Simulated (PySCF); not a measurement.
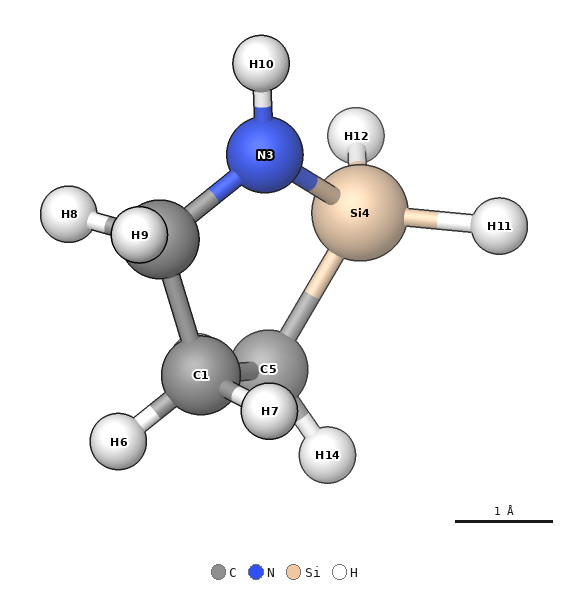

**Figure 1.** The structure as given in the input (ball-and-stick view, seen at a tilt; atoms are numbered from 1 in the order of the input). Bond lengths as drawn: C–C 1.53 to 1.54 Å, C–H 1.10 to 1.11 Å, C–N 1.45 Å, C–Si 1.89 Å, H–N 1.01 Å, H–Si 1.50 Å and N–Si 1.74 Å.

**Two runs on C₃H₉NSi**

System: C₃H₉NSi, SMILES C1CN[SiH2]C1.
Method of run 1: TDDFT PBE0/def2-SVP, vertical, gas phase, core orbitals frozen in the response (PySCF 2.14.0).

The geometry comes from this level: PBE0-D3(BJ)/def2-SVP. Text and figures count atoms from 1; the logs count them from 0 in places.

Input file, run 1:
```
{"job": {"kind": "uv", "xc": "PBE0", "basis": "def2-SVP"}, "charge": 0, "multiplicity": 1}
C     -0.545885    -1.079377     0.344567
C     -1.329614     0.154497    -0.107761
N     -0.448775     1.293788     0.073851
Si     1.238378     0.892315     0.015988
C      0.899551    -0.959532    -0.162555
H     -1.034531    -2.005902     0.002478
H     -0.540773    -1.104534     1.447419
H     -1.648977     0.027522    -1.164156
H     -2.252694     0.261477     0.488897
H     -0.861901     2.212000    -0.011705
H      1.996580     1.279744     1.251127
H      1.994749     1.475802    -1.141569
H      0.963566    -1.224516    -1.231968
H      1.593817    -1.618310     0.379201
```

The first line tells a small driver script what to run in PySCF; the rest is the geometry in Å.

Command:
```bash
OMP_NUM_THREADS=1 python <driver script> task.json out
```

Hardware: 1 CPU thread, shared host.

Output (run 1):
```
coarse grid: 11528 points
cycle   1  E = -463.3488609610  dE =  3.754e-01  |g| = 4.169e-01  |ddm| = 3.617e+00
cycle   2  E = -463.3174064010  dE =  3.145e-02  |g| = 5.557e-01  |ddm| = 9.950e-01
cycle   3  E = -463.3921726103  dE = -7.477e-02  |g| = 4.115e-02  |ddm| = 6.008e-01
cycle   4  E = -463.3924559160  dE = -2.833e-04  |g| = 2.315e-02  |ddm| = 6.660e-02
cycle   5  E = -463.3925858208  dE = -1.299e-04  |g| = 4.358e-03  |ddm| = 2.763e-02
cycle   6  E = -463.3925904277  dE = -4.607e-06  |g| = 5.130e-04  |ddm| = 5.369e-03
final grid: 104896 points
cycle   7  E = -463.4498768614  dE = -1.715e-05  |g| = 7.307e-03  |ddm| = 2.219e-02
cycle   8  E = -463.4498665790  dE =  1.028e-05  |g| = 9.762e-03  |ddm| = 1.710e-02
cycle   9  E = -463.4498907951  dE = -2.422e-05  |g| = 5.048e-04  |ddm| = 9.930e-03
cycle  10  E = -463.4498908455  dE = -5.034e-08  |g| = 1.990e-04  |ddm| = 6.316e-04
cycle  11  E = -463.4498908541  dE = -8.651e-09  |g| = 2.596e-05  |ddm| = 2.242e-04
cycle  12  E = -463.4498908543  dE = -1.479e-10  |g| = 1.037e-05  |ddm| = 4.579e-05
converged SCF energy = -463.4498908543

Static polarisability (au): isotropic 60.674, principal 54.506 57.805 69.709

Singlet excitations
state   eV       nm        f      main configurations
  1   6.1428    201.8   0.00520   H->L 0.97
  2   6.5441    189.5   0.00913   H->L+1 0.95
  3   7.6330    162.4   0.00279   H->L+2 0.60, H->L+3 0.30
  4   7.9957    155.1   0.00722   H->L+3 0.47, H->L+2 0.35, H->L+4 0.12
  5   8.1571    152.0   0.01511   H->L+4 0.65, H->L+3 0.16
  6   8.2471    150.3   0.05172   H->L+6 0.48, H-1->L 0.23, H->L+5 0.12
  7   8.4403    146.9   0.20255   H-1->L 0.61, H->L+5 0.13, H->L+4 0.08
  8   8.4475    146.8   0.03560   H->L+5 0.63, H->L+6 0.23
  9   8.5984    144.2   0.03331   H-1->L+1 0.87, H-1->L 0.09
 10   8.7303    142.0   0.00226   H-2->L 0.94

Triplet excitations (Tamm-Dancoff, eV): 5.7709 6.3481 7.2747 7.3661
```

The input of run 2 differs as follows (lines with − go, lines with + come):
```diff
-"basis": "def2-SVP"
+"basis": "def2-TZVPD"
```

What does this change do to the results?

The total energy of run 2 is 183.7 kcal/mol lower, which measures the change of settings and not a stability. The HOMO goes from −6.36 to −6.53 eV. The LUMO goes from 1.27 to 0.26 eV. The lowest excitation goes from 6.14 to 5.49 eV. The strongest computed line goes from 8.44 to 7.59 eV (the strongest in each run, whichever transition that is). Diffuse functions give room to the loosely bound empty orbitals, which lowers the LUMO. The SCF takes 14 iterations against 12. The basis functions go from 119 to 272.

Output (run 2):
```
coarse grid: 11528 points
cycle   1  E = -463.7025687924  dE =  3.929e-01  |g| = 4.635e-01  |ddm| = 3.621e+00
cycle   2  E = -463.6530461775  dE =  4.952e-02  |g| = 6.540e-01  |ddm| = 1.573e+00
cycle   3  E = -463.7528289026  dE = -9.978e-02  |g| = 5.455e-02  |ddm| = 8.577e-01
cycle   4  E = -463.7532803198  dE = -4.514e-04  |g| = 2.938e-02  |ddm| = 8.283e-02
cycle   5  E = -463.7534719455  dE = -1.916e-04  |g| = 6.852e-03  |ddm| = 5.460e-02
cycle   6  E = -463.7534823816  dE = -1.044e-05  |g| = 8.085e-04  |ddm| = 1.374e-02
cycle   7  E = -463.7534825257  dE = -1.441e-07  |g| = 3.456e-04  |ddm| = 1.747e-03
final grid: 104896 points
cycle   8  E = -463.7426540299  dE = -5.152e-05  |g| = 7.729e-03  |ddm| = 2.152e-01
cycle   9  E = -463.7426412623  dE =  1.277e-05  |g| = 1.062e-02  |ddm| = 2.029e-02
cycle  10  E = -463.7426681306  dE = -2.687e-05  |g| = 7.455e-04  |ddm| = 1.003e-02
cycle  11  E = -463.7426682287  dE = -9.807e-08  |g| = 3.269e-04  |ddm| = 1.314e-03
cycle  12  E = -463.7426682512  dE = -2.247e-08  |g| = 7.178e-05  |ddm| = 6.158e-04
cycle  13  E = -463.7426682523  dE = -1.140e-09  |g| = 1.484e-05  |ddm| = 1.844e-04
cycle  14  E = -463.7426682524  dE = -5.684e-11  |g| = 2.806e-06  |ddm| = 2.656e-05
converged SCF energy = -463.7426682524

Static polarisability (au): isotropic 70.269, principal 62.644 68.756 79.408

Singlet excitations
state   eV       nm        f      main configurations
  1   5.4943    225.7   0.00295   H->L 0.66, H->L+1 0.32
  2   5.7217    216.7   0.01280   H->L+1 0.65, H->L 0.31
  3   6.4955    190.9   0.00368   H->L+2 0.86
  4   6.6109    187.5   0.00033   H->L+3 0.68, H->L+4 0.14, H->L+2 0.09
  5   6.7007    185.0   0.00293   H->L+4 0.71, H->L+3 0.22
  6   6.8950    179.8   0.03418   H->L+5 0.89
  7   7.0753    175.2   0.00835   H->L+6 0.81
  8   7.5012    165.3   0.01086   H-1->L 0.87
  9   7.5255    164.8   0.05974   H->L+7 0.54, H-1->L+1 0.26, H->L+8 0.09
 10   7.5880    163.4   0.09336   H-1->L+1 0.70, H->L+7 0.20

Triplet excitations (Tamm-Dancoff, eV): 5.2474 5.5738 6.3936 6.5032
```

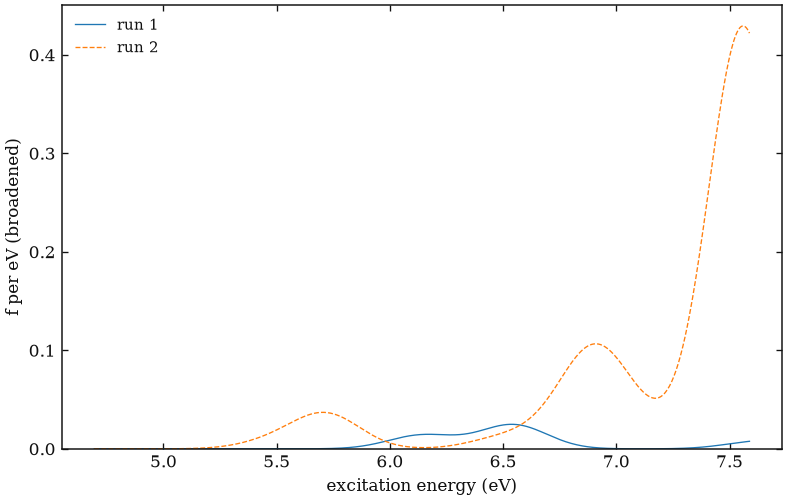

**Figure 2.** Absorption of the two runs from their computed states, each broadened by a Gaussian of 0.35 eV full width; the range ends where the shorter list of states ends.

The two runs side by side:

| quantity | run 1 | run 2 |
| --- | --- | --- |
| outcome | converged | converged |
| total energy (hartree) | −463.449891 | −463.742668 |
| HOMO (eV) | −6.36 | −6.53 |
| LUMO (eV) | 1.27 | 0.26 |
| dipole moment (D) | 0.97 | 0.96 |
| lowest excitation (eV) | 6.14 | 5.49 |
| SCF iterations | 12 | 14 |
| strongest computed line (eV) | 8.44 | 7.59 |
| basis functions | 119 | 272 |
| wall time (shared host) | 12 s | 44 s |

Hardware for the timed runs behind this: one thread of Arm Neoverse V2. The machines were shared with other jobs.
